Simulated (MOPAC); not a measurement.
# CH5FOSiZn (SMILES C[O][Zn][SiH2]F): levels of theory compared

We compute a comparison of 6 runs (AM1, MNDO, PM3, PM6, PM6-D3H4, PM7) of CH5FOSiZn. 

Program for the calculation: MOPAC 23.2.5.

## (1) The molecule

CH5FOSiZn has 10 atoms, charge 0, and is taken as a singlet. As SMILES, `C[O][Zn][SiH2]F`. The shape comes from GFN2-xTB, which is rough for such elements, and wasn't checked as a minimum.

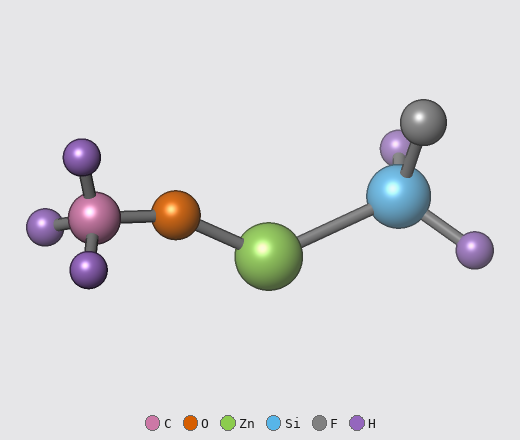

Viewed from a chosen angle; carbon pink, oxygen orange, zinc green, silicon blue, fluorine grey, hydrogen purple.

## (2) Energy and forces at AM1 (run 1)

Input file calc.mop:

```
AM1 DISP GRADIENTS BONDS 1SCF AUX(PRECISION=6) THREADS=1
gradient of CH5FOSiZn

C -0.327860 1 -2.481300 1 0.422210 1
O -0.107600 1 -1.140010 1 0.127160 1
Zn 0.802110 1 0.242960 1 -0.404550 1
Si 0.356950 1 2.539650 1 -0.509020 1
F -0.488090 1 2.930690 1 0.810840 1
H -1.214420 1 -2.562500 1 1.062700 1
H -0.506590 1 -3.064360 1 -0.489930 1
H 0.520760 1 -2.924920 1 0.956140 1
H -0.526240 1 3.006750 1 -1.577120 1
H 1.490990 1 3.453050 1 -0.398440 1
```

On the command line:

```console
$ mopac calc.mop
```

calc.out:

```text
MOPAC v23.2.5
AM1 CALCULATION RESULTS

 *  AM1        - The AM1 Hamiltonian to be used
 *  1SCF       - DO 1 SCF AND THEN STOP
 *  THREADS=1  - MULTI-THREADING NOT USED
 *  AUX        - OUTPUT AUXILIARY INFORMATION
 *  GRADIENTS  - ALL GRADIENTS TO BE PRINTED
 *  DISP       - PRINT DISPERSION AND HYDROGEN BOND ENERGIES
 *  BONDS      - FINAL BOND-ORDER MATRIX TO BE PRINTED
AM1 DISP GRADIENTS BONDS 1SCF AUX(PRECISION=6) THREADS=1
 gradient of CH5FOSiZn

[... 34 lines left out ...]
          FINAL HEAT OF FORMATION =        -42.58530 KCAL/MOL =    -178.17689 KJ/MOL
[... 5 lines left out ...]
                              SUM =        -42.58530 KCAL/MOL = FINAL HEAT OF FORMATION
[... 11 lines left out ...]
          MOLECULAR WEIGHT        =        145.5138         POINT GROUP:  C1
[... 93 lines left out ...]
 DIPOLE           X         Y         Z       TOTAL
[... 18 lines left out ...]
          BONDING CONTRIBUTION OF EACH M.O.

  0.5902  1.0502  1.4154  1.3319  1.9247  0.8917  1.0298  1.3431  1.1332  1.3481
  1.3085  1.3326  1.0849  1.5159 -2.0244 -1.7181 -1.9028 -1.5453 -0.6994 -0.7531
 -1.2214 -1.9480 -1.9238 -2.0414 -1.5226

            (VALENCIES)   BOND ORDERS

     1  C     (3.891)     2  O 0.979     7  H 0.958     8  H 0.958     6  H 0.956     3 Zn 0.027     4 Si 0.012

     2  O     (1.965)     1  C 0.979     3 Zn 0.906     8  H 0.021     7  H 0.021     4 Si 0.017     6  H 0.011
[... 15 lines of this table left out ...]
    10  H     (0.956)     4 Si 0.916     5  F 0.027

 *                    *
 * JOB ENDED NORMALLY *
 *                    *

 TOTAL JOB TIME:             0.02 SECONDS

 == MOPAC DONE ==
```

Run time: 0.04 s. Hardware: 1 thread of Arm Neoverse N1, shared host.

## (3) Energy and forces at MNDO (run 2)

Input file ch5fosizn.mop:

```
MNDO 1SCF BONDS DISP GRADIENTS AUX(PRECISION=6) THREADS=1
CH5FOSiZn

C -0.327860 1 -2.481300 1 0.422210 1
O -0.107600 1 -1.140010 1 0.127160 1
Zn 0.802110 1 0.242960 1 -0.404550 1
Si 0.356950 1 2.539650 1 -0.509020 1
F -0.488090 1 2.930690 1 0.810840 1
H -1.214420 1 -2.562500 1 1.062700 1
H -0.506590 1 -3.064360 1 -0.489930 1
H 0.520760 1 -2.924920 1 0.956140 1
H -0.526240 1 3.006750 1 -1.577120 1
H 1.490990 1 3.453050 1 -0.398440 1
```

On the command line:

```console
$ mopac ch5fosizn.mop
```

ch5fosizn.out:

```text
MOPAC v23.2.5
MNDO CALCULATION RESULTS

 *  MNDO       - The MNDO Hamiltonian to be used
 *  1SCF       - DO 1 SCF AND THEN STOP
 *  THREADS=1  - MULTI-THREADING NOT USED
 *  AUX        - OUTPUT AUXILIARY INFORMATION
 *  GRADIENTS  - ALL GRADIENTS TO BE PRINTED
 *  DISP       - PRINT DISPERSION AND HYDROGEN BOND ENERGIES
 *  BONDS      - FINAL BOND-ORDER MATRIX TO BE PRINTED
MNDO 1SCF BONDS DISP GRADIENTS AUX(PRECISION=6) THREADS=1
 CH5FOSiZn

[... 34 lines left out ...]
          FINAL HEAT OF FORMATION =        -87.37707 KCAL/MOL =    -365.58564 KJ/MOL
[... 5 lines left out ...]
                              SUM =        -87.37707 KCAL/MOL = FINAL HEAT OF FORMATION
[... 11 lines left out ...]
          MOLECULAR WEIGHT        =        145.5138         POINT GROUP:  C1
[... 93 lines left out ...]
 DIPOLE           X         Y         Z       TOTAL
[... 18 lines left out ...]
          BONDING CONTRIBUTION OF EACH M.O.

  0.6642  1.0745  1.4650  1.2648  1.9917  0.8743  0.3633  0.6155  1.6349  1.4191
  1.4509  1.0304  0.9753  1.7091 -1.8395 -1.3739 -1.4482 -0.7875 -0.6759 -1.3504
 -1.3868 -1.9153 -1.9268 -2.0914 -1.7373

            (VALENCIES)   BOND ORDERS

     1  C     (3.853)     2  O 0.974     6  H 0.950     7  H 0.946     8  H 0.945     3 Zn 0.032

     2  O     (2.010)     1  C 0.974     3 Zn 0.972     8  H 0.022     7  H 0.021     6  H 0.014
[... 15 lines of this table left out ...]
    10  H     (0.860)     4 Si 0.767     3 Zn 0.055     9  H 0.022     5  F 0.015

 *                    *
 * JOB ENDED NORMALLY *
 *                    *

 TOTAL JOB TIME:             0.02 SECONDS

 == MOPAC DONE ==
```

It took 0.04 s on 1 thread of Arm Neoverse N1, shared host.

Run 3 isn't shown in full; the table further down has it.

## (4) Energy and gradient at PM6 (run 4)

Input file calc.mop:

```
PM6 1SCF BONDS GRADIENTS DISP AUX(PRECISION=6) THREADS=1
CH5FOSiZn, PM6

C     -0.327860 1    -2.481300 1     0.422210 1
O     -0.107600 1    -1.140010 1     0.127160 1
Zn     0.802110 1     0.242960 1    -0.404550 1
Si     0.356950 1     2.539650 1    -0.509020 1
F     -0.488090 1     2.930690 1     0.810840 1
H     -1.214420 1    -2.562500 1     1.062700 1
H     -0.506590 1    -3.064360 1    -0.489930 1
H      0.520760 1    -2.924920 1     0.956140 1
H     -0.526240 1     3.006750 1    -1.577120 1
H      1.490990 1     3.453050 1    -0.398440 1
```

On the command line:

```console
$ mopac calc.mop
```

calc.out:

```text
MOPAC v23.2.5
PM6 CALCULATION RESULTS

 *  PM6        - The PM6 Hamiltonian to be used
 *  1SCF       - DO 1 SCF AND THEN STOP
 *  THREADS=1  - MULTI-THREADING NOT USED
 *  AUX        - OUTPUT AUXILIARY INFORMATION
 *  GRADIENTS  - ALL GRADIENTS TO BE PRINTED
 *  DISP       - PRINT DISPERSION AND HYDROGEN BOND ENERGIES
 *  BONDS      - FINAL BOND-ORDER MATRIX TO BE PRINTED
PM6 1SCF BONDS GRADIENTS DISP AUX(PRECISION=6) THREADS=1
 CH5FOSiZn, PM6

[... 34 lines left out ...]
          FINAL HEAT OF FORMATION =       -148.04009 KCAL/MOL =    -619.39973 KJ/MOL
[... 5 lines left out ...]
                              SUM =       -148.04009 KCAL/MOL = FINAL HEAT OF FORMATION
[... 11 lines left out ...]
          MOLECULAR WEIGHT        =        145.5138         POINT GROUP:  C1
[... 93 lines left out ...]
 DIPOLE           X         Y         Z       TOTAL
[... 18 lines left out ...]
          BONDING CONTRIBUTION OF EACH M.O.

  0.3074  1.4426  1.6044  1.5569  1.6545  0.4983  0.6183  1.5401  1.5307  1.3256
  1.8491  1.9319  1.0817  0.9934 -0.3619 -0.3437 -0.2546 -0.2594 -0.2865 -0.9244
 -0.4056 -1.1358 -1.3989 -1.4543 -1.6536 -1.8379 -1.6864 -1.9961 -1.9818 -1.9541

            (VALENCIES)   BOND ORDERS

     1  C     (3.876)     8  H 0.971     7  H 0.971     6  H 0.969     2  O 0.923     3 Zn 0.033

     2  O     (2.091)     3 Zn 1.111     1  C 0.923     4 Si 0.029
[... 15 lines of this table left out ...]
    10  H     (1.000)     4 Si 0.970     9  H 0.012

 *                    *
 * JOB ENDED NORMALLY *
 *                    *

 TOTAL JOB TIME:             0.02 SECONDS

 == MOPAC DONE ==
```

Wall time 0.04 s (1 thread of Arm Neoverse N1, shared host).

Run 5 isn't shown in full; the table further down has it.

## (5) Energy and gradient at PM7 (run 6)

Input file job.mop:

```
PM7 1SCF DISP GRADIENTS BONDS AUX(PRECISION=9) THREADS=1
CH5FOSiZn, PM7

C -0.327860 1 -2.481300 1 0.422210 1
O -0.107600 1 -1.140010 1 0.127160 1
Zn 0.802110 1 0.242960 1 -0.404550 1
Si 0.356950 1 2.539650 1 -0.509020 1
F -0.488090 1 2.930690 1 0.810840 1
H -1.214420 1 -2.562500 1 1.062700 1
H -0.506590 1 -3.064360 1 -0.489930 1
H 0.520760 1 -2.924920 1 0.956140 1
H -0.526240 1 3.006750 1 -1.577120 1
H 1.490990 1 3.453050 1 -0.398440 1
```

On the command line:

```console
$ mopac job.mop
```

job.out:

```text
MOPAC v23.2.5
PM7 CALCULATION RESULTS

 *  PM7        - The PM7 Hamiltonian to be used
 *  1SCF       - DO 1 SCF AND THEN STOP
 *  THREADS=1  - MULTI-THREADING NOT USED
 *  AUX        - OUTPUT AUXILIARY INFORMATION
 *  GRADIENTS  - ALL GRADIENTS TO BE PRINTED
 *  DISP       - PRINT DISPERSION AND HYDROGEN BOND ENERGIES
 *  BONDS      - FINAL BOND-ORDER MATRIX TO BE PRINTED
PM7 1SCF DISP GRADIENTS BONDS AUX(PRECISION=9) THREADS=1
 CH5FOSiZn, PM7

[... 34 lines left out ...]
          FINAL HEAT OF FORMATION =       -103.88602 KCAL/MOL =    -434.65910 KJ/MOL
[... 5 lines left out ...]
                              SUM =       -103.88602 KCAL/MOL = FINAL HEAT OF FORMATION
[... 11 lines left out ...]
          MOLECULAR WEIGHT        =        145.5138         POINT GROUP:  C1
[... 93 lines left out ...]
 DIPOLE           X         Y         Z       TOTAL
[... 18 lines left out ...]
          BONDING CONTRIBUTION OF EACH M.O.

  0.3399  1.4627  1.4816  1.8892  0.6875  0.4368  1.3230  1.5019  1.5592  1.5550
  1.6783  1.7047  0.6918  0.6228 -1.4302 -1.8752 -1.8745 -0.2600 -0.1487 -1.2863
 -1.6304 -2.0051 -2.0043 -1.9220 -1.7516 -0.0511 -0.0850 -0.1668 -0.1910 -0.2521

            (VALENCIES)   BOND ORDERS

     1  C     (3.889)     8  H 0.979     7  H 0.978     6  H 0.977     2  O 0.925     3 Zn 0.019     4 Si 0.011

     2  O     (1.594)     1  C 0.925     3 Zn 0.602     4 Si 0.032     8  H 0.013     7  H 0.012
[... 15 lines of this table left out ...]
    10  H     (0.996)     4 Si 0.984

 *                    *
 * JOB ENDED NORMALLY *
 *                    *

 TOTAL JOB TIME:             0.03 SECONDS

 == MOPAC DONE ==
```

Run time: 0.04 s. Hardware: 1 thread of Arm Neoverse N1, shared host.

## (6) The series

```csv
run,level,heat of formation (kcal/mol),dipole moment (D),HOMO energy (eV),LUMO energy (eV),wall time
1,AM1,-42.59,3.98,-10.09,-0.94,0.04 s
2,MNDO,-87.38,3.74,-9.72,-0.43,0.04 s
3,PM3,-65.05,3.01,-9.96,-1.47,0.04 s
4,PM6,-148.04,2.27,-10.13,-0.61,0.04 s
5,PM6-D3H4,-143.34,2.27,-10.13,-0.61,0.04 s
6,PM7,-103.89,4.77,-9.22,0.47,0.04 s
```

## (7) What came out

| quantity | value |
| --- | --- |
| run 6: total energy | -39.73683 Eh |
| run 6: dipole moment | 4.77 D |
| run 6: HOMO energy | -9.22 eV |
| run 6: LUMO energy | 0.47 eV |
| run 6: HOMO–LUMO gap | 9.68 eV |
| run 6: dispersion energy | -0.67 kJ/mol |
| run 6: heat of formation | -103.9 kcal/mol |
| run 6: largest force on an atom | 6.268 eV/Å |

**Reading.** The dipole moment runs from 2.27 D (PM6) to 4.77 D (PM7). The HOMO–LUMO gap runs from 8.49 eV (PM3) to 9.68 eV (PM7). All runs together took 0.24 s, the longest 0.04 s.
